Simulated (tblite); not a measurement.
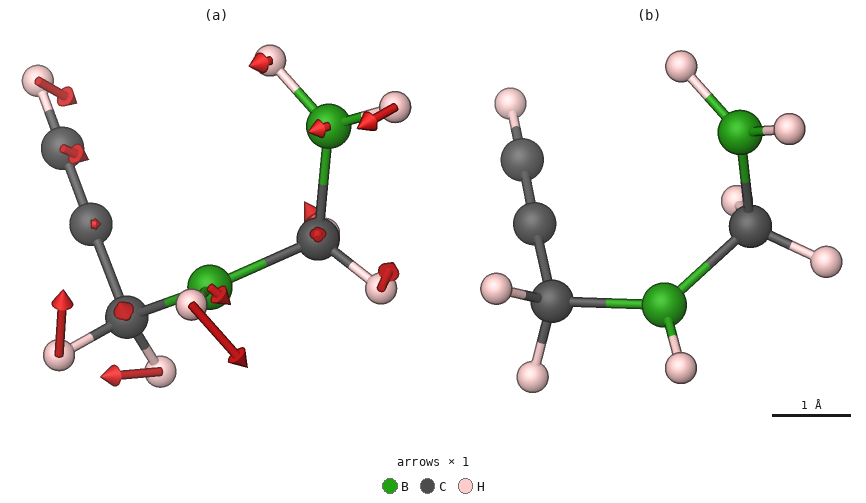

The structure of C4H8B2 before (left) and after (right) a relaxation, at one scale. The red arrows give the displacements, at their true length.

The picture is a ball-and-stick view, seen at a tilt.

Method: GFN2-xTB geometry optimisation, gas phase (tblite 0.8.0). 

Describe what moved and what it gained.

Answer. After 126 geometry steps the energy has fallen by 18.0 kJ/mol. An H atom moves most after the best rigid fit: 1.21 Å. Largest moves by element: H 1.21 Å, C 0.47 Å, B 0.41 Å. Among the contacts that change: B–C 1.600 → 1.568 Å, C–H 1.123 → 1.097 Å, B–H 1.186 → 1.169 Å, C–C 1.461 → 1.447 Å. Among the angles between lasting bonds that change: B–C–C 110.1° → 116.2°, H–C–H 108.6° → 105.2°, B–C–B 109.1° → 105.9°. Among other motions, groups turn about B–C by about 65°, B–C by about 25°, B–C by about 25°. The run took 0.59 s on 1 thread of Arm Neoverse V1, with other jobs on the host.
